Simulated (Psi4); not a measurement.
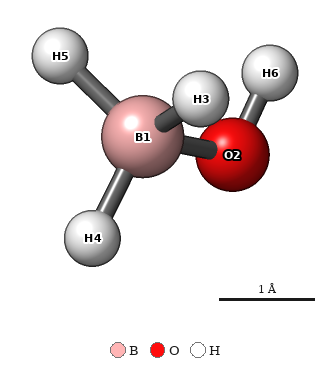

**Figure 1.** The structure (ball-and-stick view, seen at a tilt; atoms are numbered from 1 in the order of the input). Bond lengths as drawn: B–H 1.22 to 1.25 Å, B–O 1.51 Å and H–O 0.96 Å.

## Run report: BH4O (charge −1), property calculation

BH4O, charge −1, SMILES [BH3-]O, computed with MN12-SX/pcseg-2, RKS, dispersion D3(BJ)+ATM (Psi4 1.11).

The geometry comes from this level: GFN2-xTB.

**Input (bh4o.inp)**
```
memory 1600 mb

molecule {
  -1 1
  B     -0.074670    -0.173680    -0.316420
  O     -0.013550     1.016190     0.603980
  H      1.062740    -0.650510    -0.499740
  H     -0.542300     0.195170    -1.379270
  H     -0.789000    -1.072510     0.169030
  H      0.356770     0.685330     1.422430
  units angstrom
  symmetry c1
  no_reorient
  no_com
}

set basis pcseg-2
set scf_type mem_df
set d_convergence 1e-10
set ints_tolerance 1e-08
set maxiter 100

e, wfn = energy('mn12-sx-d3bjatm', return_wfn=True)
oeprop(wfn, 'MBIS_CHARGES', 'QUADRUPOLE')
```

Machine: 1 thread of Intel Xeon (Granite Rapids), 12 GiB of memory available, shared host.

Launch command:
```bash
psi4 -i bh4o.inp -o bh4o.out -n 1
```

**Output**
```
Psi4 1.11 release

   => Loading Basis Set <=

    Name: PCSEG-2
    Role: ORBITAL
    Keyword: BASIS

   => MN12-SX-D3(BJ)ATM: Empirical Dispersion <=

        s6 =       1.000000
        s8 =       1.167400
        a1 =       0.098300
        a2 =       8.025900
        s9 =       1.000000

         ---------------------------------------------------------
                                   SCF
                              RKS Reference
                        1 Threads,   1525 MiB Core
         ---------------------------------------------------------

  ==> Geometry <==

    Molecular point group: c1
    Full point group: C1

    Geometry (in Angstrom), charge = -1, multiplicity = 1:

       Center              X                  Y                   Z               Mass
    ------------   -----------------  -----------------  -----------------  -----------------
         B           -0.074670000000    -0.173680000000    -0.316420000000    11.009305360000
         O           -0.013550000000     1.016190000000     0.603980000000    15.994914619570
         H            1.062740000000    -0.650510000000    -0.499740000000     1.007825032230
         H           -0.542300000000     0.195170000000    -1.379270000000     1.007825032230
         H           -0.789000000000    -1.072510000000     0.169030000000     1.007825032230
         H            0.356770000000     0.685330000000     1.422430000000     1.007825032230

  Running in c1 symmetry.

  Rotational constants: A =      3.13834  B =      0.58036  C =      0.55577 [cm^-1]
  Rotational constants: A =  94085.08973  B =  17398.82976  C =  16661.45194 [MHz]
  Nuclear repulsion =   33.272252130286205

  Charge       = -1
  Multiplicity = 1
  Electrons    = 18
  Nalpha       = 9
  Nbeta        = 9

  ==> Algorithm <==

  SCF Algorithm Type is MEM_DF.
  DIIS enabled.
  MOM disabled.
  Fractional occupation disabled.
  Guess Type is SAD.
  Energy threshold   = 1.00e-06
  Density threshold  = 1.00e-10
  Integral threshold = 1.00e-08

  ==> Primary Basis <==

  Basis Set: PCSEG-2
    Blend: PCSEG-2
    Number of shells: 44
    Number of basis functions: 116
    Number of Cartesian functions: 130
    Spherical Harmonics?: true
    Max angular momentum: 3

  ==> DFT Potential <==

   => LibXC <=

    Version 7.1.2

   => Composite Functional: MN12-SX-D3BJATM <=

   MN12-SX Meta-GGA Hybrid Screened Exchange-Correlation Functional

    Deriv               =              1
    GGA                 =           TRUE
    Meta                =           TRUE

    Exchange Hybrid     =           TRUE
    MP2 Hybrid          =          FALSE

   => Exchange Functionals <=

    1.0000   XC_HYB_MGGA_X_MN12_SX [omega = 0.1100]

   => Exact (HF) Exchange <=

    -0.2500            HF,LR [omega = 0.1100]
    0.2500               HF

   => Correlation Functionals <=

    1.0000   XC_MGGA_C_MN12_SX

   => LibXC Density Thresholds  <==

    XC_MGGA_C_MN12_SX:  1.00E-15
    XC_HYB_MGGA_X_MN12_SX:  1.00E-15

   => Molecular Quadrature <=

    Radial Scheme          =       TREUTLER
    Pruning Scheme         =           NONE
    Nuclear Scheme         =       TREUTLER

    Blocking Scheme        =         OCTREE
    BS radius alpha        =              1
    Pruning alpha          =              1
    Radial Points          =             75
    Spherical Points       =            302
    Total Points           =         131585
    Total Blocks           =           1045
    Max Points             =            256
    Max Functions          =            116
    Weights Tolerance      =       1.00E-15

   => Loading Basis Set <=

    Name: (PCSEG-2 AUX)
    Role: JKFIT
    Keyword: DF_BASIS_SCF

  ==> Integral Setup <==

  DFHelper Memory: AOs need 0.070 GiB; user supplied 0.131 GiB.
  SCF_SUBTYPE=INCORE selected. In-core MEM_DF algorithm will be used.
  Using in-core AOs.

  ==> MemDFJK: Density-Fitted J/K Matrices <==

    J tasked:                   Yes
    K tasked:                   Yes
    wK tasked:                  Yes
    Omega:                1.100E-01
    Memory [MiB]:               134
    Algorithm:                 Core
    Schwarz Cutoff:           1E-08
    Mask sparsity (%):       0.5499
    Fitting Condition:        1E-10

   => Auxiliary Basis Set <=

  Basis Set: (PCSEG-2 AUX)
    Blend: DEF2-UNIVERSAL-JKFIT
    Number of shells: 74
    Number of basis functions: 224
    Number of Cartesian functions: 262
    Spherical Harmonics?: true
    Max angular momentum: 4

  Cached 100.0% of DFT collocation blocks in 0.986 [GiB].

  Minimum eigenvalue in the overlap matrix is 1.1572627258E-03.
  Reciprocal condition number of the overlap matrix is 1.5621493590E-04.
    Using symmetric orthogonalization.

  ==> Pre-Iterations <==

  SCF Guess: Superposition of Atomic Densities via on-the-fly atomic UHF (no occupation information).

   -------------------------
    Irrep   Nso     Nmo
   -------------------------
     A        116     116
   -------------------------
    Total     116     116
   -------------------------

  ==> Iterations <==

                           Total Energy        Delta E     RMS |[F,P]|

   @DF-RKS iter SAD:  -101.72960891144209   -1.01730e+02   0.00000e+00
   @DF-RKS iter   1:  -102.11116587049199   -3.81557e-01   7.12020e-03 ADIIS/DIIS
   @DF-RKS iter   2:   -99.17152875165682    2.93964e+00   1.81960e-02 ADIIS/DIIS
   @DF-RKS iter   3:  -102.44373161894737   -3.27220e+00   2.07486e-03 ADIIS/DIIS
   @DF-RKS iter   4:  -102.46376304017284   -2.00314e-02   1.39062e-03 ADIIS/DIIS
   @DF-RKS iter   5:  -102.47664216610858   -1.28791e-02   1.24206e-04 ADIIS/DIIS
   @DF-RKS iter   6:  -102.47675691513750   -1.14749e-04   2.53879e-05 DIIS
   @DF-RKS iter   7:  -102.47676328579334   -6.37066e-06   5.20475e-06 DIIS
   @DF-RKS iter   8:  -102.47676350458687   -2.18794e-07   1.41356e-06 DIIS
   @DF-RKS iter   9:  -102.47676351900313   -1.44163e-08   2.49723e-07 DIIS
   @DF-RKS iter  10:  -102.47676351964354   -6.40412e-10   3.43529e-08 DIIS
   @DF-RKS iter  11:  -102.47676351965544   -1.18945e-11   9.28144e-09 DIIS
   @DF-RKS iter  12:  -102.47676351965603   -5.96856e-13   2.27499e-09 DIIS
   @DF-RKS iter  13:  -102.47676351965637   -3.41061e-13   3.61263e-10 DIIS
   @DF-RKS iter  14:  -102.47676351965600    3.69482e-13   9.26531e-11 DIIS
  Energy and wave function converged.

  ==> Post-Iterations <==

   Electrons on quadrature grid:
      Ntotal   =   18.0000091949 ; deviation = 9.195e-06

    Orbital Energies [Eh]
    ---------------------

    Doubly Occupied:

       1A    -19.413866     2A     -6.777663     3A     -0.792910
       4A     -0.293334     5A     -0.214025     6A     -0.126475
       7A     -0.124044     8A     -0.053646     9A     -0.021194

    Virtual:

      10A      0.142214    11A      0.185993    12A      0.192086
      13A      0.199614    14A      0.246820    15A      0.294547
      16A      0.298264    17A      0.340755    18A      0.471125
      19A      0.493683    20A      0.501049    21A      0.505655
      22A      0.570244    23A      0.616134    24A      0.616767
      25A      0.652773    26A      0.859937    27A      0.862414
      28A      0.893821    29A      0.900862    30A      0.927646
      31A      0.962760    32A      1.004883    33A      1.122729
      34A      1.144633    35A      1.205452    36A      1.232064
      37A      1.309060    38A      1.315914    39A      1.405945
      40A      1.433859    41A      1.474339    42A      1.578404
      43A      1.617651    44A      1.644816    45A      1.713720
      46A      1.935111    47A      1.983579    48A      2.047083
      49A      2.060192    50A      2.121270    51A      2.146350
      52A      2.152663    53A      2.210232    54A      2.211767
      55A      2.303791    56A      2.475224    57A      2.727770
      58A      3.021676    59A      3.159547    60A      3.216764
      61A      3.279394    62A      3.320181    63A      3.404720
      64A      3.437717    65A      3.474205    66A      3.507437
      67A      3.683797    68A      3.716277    69A      3.766220
      70A      3.774804    71A      4.012949    72A      4.021360
      73A      4.087604    74A      4.099434    75A      4.132461
      76A      4.163989    77A      4.232022    78A      4.287429
      79A      4.378814    80A      4.423223    81A      4.569727
      82A      4.648084    83A      4.648558    84A      4.663020
      85A      4.738875    86A      4.780246    87A      4.835139
      88A      4.840095    89A      4.855852    90A      4.939666
      91A      4.949346    92A      5.011547    93A      5.067631
      94A      5.076809    95A      5.109386    96A      5.327329
      97A      5.380414    98A      5.514227    99A      5.518997
     100A      5.548155   101A      5.595571   102A      5.605508
     103A      5.645850   104A      5.661525   105A      5.698610
     106A      5.818431   107A      5.905155   108A      5.931529
     109A      6.544158   110A      6.737373   111A      6.803852
     112A      6.970315   113A      7.044045   114A      7.158255
     115A      7.495564   116A      7.874555

    Final Occupation by Irrep:
              A
    DOCC [     9 ]
    NA   [     9 ]
    NB   [     9 ]

  @DF-RKS Final Energy:  -102.47676351965600

   => Energetics <=

    Nuclear Repulsion Energy =             33.2722521302862049
    One-Electron Energy =                -209.4137576335965889
    Two-Electron Energy =                  84.8040729312519090
    DFT Exchange-Correlation Energy =     -11.1389917542422303
    Empirical Dispersion Energy =          -0.0003391933553013
    VV10 Nonlocal Energy =                  0.0000000000000000
    Total Energy =                       -102.4767635196560036

Computation Completed

Properties will be evaluated at   0.000000,   0.000000,   0.000000 [a0]

Properties computed using the SCF density matrix

 Multipole Moments:

 ------------------------------------------------------------------------------------
     Multipole            Electronic (a.u.)      Nuclear  (a.u.)        Total (a.u.)
 ------------------------------------------------------------------------------------

 L = 1.  Multiply by 2.5417464519 to convert [e a0] to [Debye]
 Dipole X            :          1.0376110           -0.7436828            0.2939282
 Dipole Y            :        -12.2864570           12.1293961           -0.1570609
 Dipole Z            :         -4.8801362            5.5977278            0.7175916
 Magnitude           :                                                    0.7912014

 ------------------------------------------------------------------------------------

	total time  =         11 seconds =       0.18 minutes

Properties will be evaluated at   0.000000,   0.000000,   0.000000 [a0]
OEProp: No title given, name of density matrix used for the following properties is 'SCF density'

 Multipole Moments:

 ------------------------------------------------------------------------------------
     Multipole            Electronic (a.u.)      Nuclear  (a.u.)        Total (a.u.)
 ------------------------------------------------------------------------------------

 L = 1.  Multiply by 2.5417464519 to convert [e a0] to [Debye]
 Dipole X            :          1.0376110           -0.7436828            0.2939282
 Dipole Y            :        -12.2864570           12.1293961           -0.1570609
 Dipole Z            :         -4.8801362            5.5977278            0.7175916
 Magnitude           :                                                    0.7912014

 L = 2.  Multiply by 1.3450342976 to convert [e a0^2] to [Debye ang]
 Quadrupole XX       :        -23.4192961            7.8658356          -15.5534606
 Quadrupole XY       :         -0.6982419            0.8864823            0.1882404
 Quadrupole XZ       :         -1.4434233            2.2985662            0.8551429
 Quadrupole YY       :        -55.1704865           37.4717908          -17.6986957
 Quadrupole YZ       :        -22.2170885           21.5488335           -0.6682551
 Quadrupole ZZ       :        -41.0913874           27.2220374          -13.8693500
 Traceless XX        :         16.4744272          -16.3207190            0.1537082
 Traceless YY        :        -15.2767631           13.2852362           -1.9915269
 Traceless ZZ        :         -1.1976641            3.0354828            1.8378187

 ------------------------------------------------------------------------------------
  ==> Computing MBIS Charges <==

  Electron Count from Grid (Expected Number): 18.00001 (18.00000)
  Difference:  0.00001

  MBIS Charges: (a.u.)
   Center  Symbol  Z      Pop.       Charge
      1       B    5    4.403751    0.596249
      2       O    8    8.863277   -0.863277
      3       H    1    1.393550   -0.393550
      4       H    1    1.333332   -0.333332
      5       H    1    1.393396   -0.393396
      6       H    1    0.612704    0.387296

  MBIS Dipoles: [e a0]
   Center  Symbol  Z        X           Y           Z
      1       B    5   -0.003540    0.081167    0.041205
      2       O    8   -0.039453   -0.014172   -0.118479
      3       H    1    0.051353   -0.016470   -0.009977
      4       H    1   -0.022682    0.035016   -0.040917
      5       H    1   -0.035228   -0.036273    0.021361
      6       H    1    0.006599   -0.012592    0.010361

  MBIS Quadrupoles: [e a0^2]
   Center  Symbol  Z      XX        XY        XZ        YY        YZ        ZZ
      1       B    5   -4.0124   -0.0071   -0.0148   -3.8991    0.0494   -4.0181
      2       O    8   -4.9495   -0.0264    0.0773   -4.9826   -0.0726   -4.8147
      3       H    1   -1.4215    0.0381    0.0155   -1.3278    0.0232   -1.3433
      4       H    1   -1.1980    0.0078   -0.0221   -1.1502    0.0457   -1.2207
      5       H    1   -1.3813   -0.0381    0.0119   -1.3639    0.0531   -1.3451
      6       H    1   -0.3358   -0.0026   -0.0020   -0.3225    0.0011   -0.3406

  MBIS Octupoles: [e a0^3]
   Center  Symbol  Z      XXX       XXY       XXZ       XYY       XYZ       XZZ       YYY       YYZ       YZZ       ZZZ
      1       B    5   -0.1246    0.2831    0.1257   -0.0109   -0.0802    0.0891    0.3009   -0.2469   -0.0919    0.3006
      2       O    8   -0.0770   -0.2410   -0.2563   -0.0590    0.0773   -0.0432   -0.3388   -0.0270    0.0648   -0.5397
      3       H    1   -0.2895    0.0466    0.0036   -0.1008   -0.0169   -0.0908    0.1371   -0.0157    0.0317    0.0594
      4       H    1    0.0774    0.0142    0.0850    0.0438   -0.0072    0.0282   -0.0271    0.0775   -0.0018    0.2411
      5       H    1    0.1455    0.0913   -0.0351    0.0526    0.0032    0.0801    0.2396   -0.0606    0.0566   -0.1306
      6       H    1   -0.0034   -0.0135   -0.0122   -0.0027    0.0014   -0.0008   -0.0249   -0.0050   -0.0061   -0.0301

  MBIS Radial Moments:
   Center  Symbol  Z      [a0^2]      [a0^3]      [a0^4]
      1       B    5   11.929596   36.539828   139.950120
      2       O    8   14.746848   30.405396   76.443473
      3       H    1    4.092633   10.416390   32.338476
      4       H    1    3.568946    8.631458   25.516463
      5       H    1    4.090286   10.407730   32.303222
      6       H    1    0.998889    1.865329    4.220711

  MBIS Valence Widths: [a0]
   Center  Symbol  Z     Width
      1       B    5    0.605944
      2       O    8    0.412914
      3       H    1    0.490500
      4       H    1    0.469732
      5       H    1    0.490393
      6       H    1    0.367531

  MBIS Valence Charges: (a.u.)
   Center  Symbol  Z     Charge
      1       B    5   -2.655968
      2       O    8   -7.209921
      3       H    1   -1.393550
      4       H    1   -1.333332
      5       H    1   -1.393396
      6       H    1   -0.612704

    Psi4 run time: 0:00:17.75
```

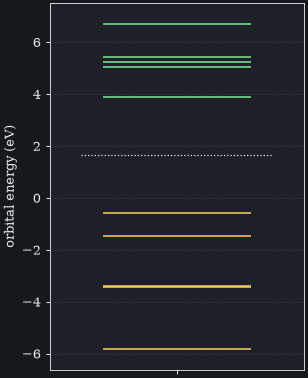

**Figure 2.** Orbital energies near the frontier; the dotted line parts filled from empty levels, and levels within 0.02 eV of each other stand side by side. Highest filled −0.58 eV, lowest empty 3.87 eV, 4.45 eV apart.

**Results in brief**

- outcome: converged
- total energy: −102.476764 hartree
- dispersion energy: −0.000339 hartree
- basis functions: 116
- HOMO: −0.58 eV
- LUMO: 3.87 eV
- wall time: 19 s
- peak memory: 1.3 GiB

**Remarks**

Settings chosen away from the usual ones: d_convergence set to 1e-10; ints_tolerance set to 1e-08.
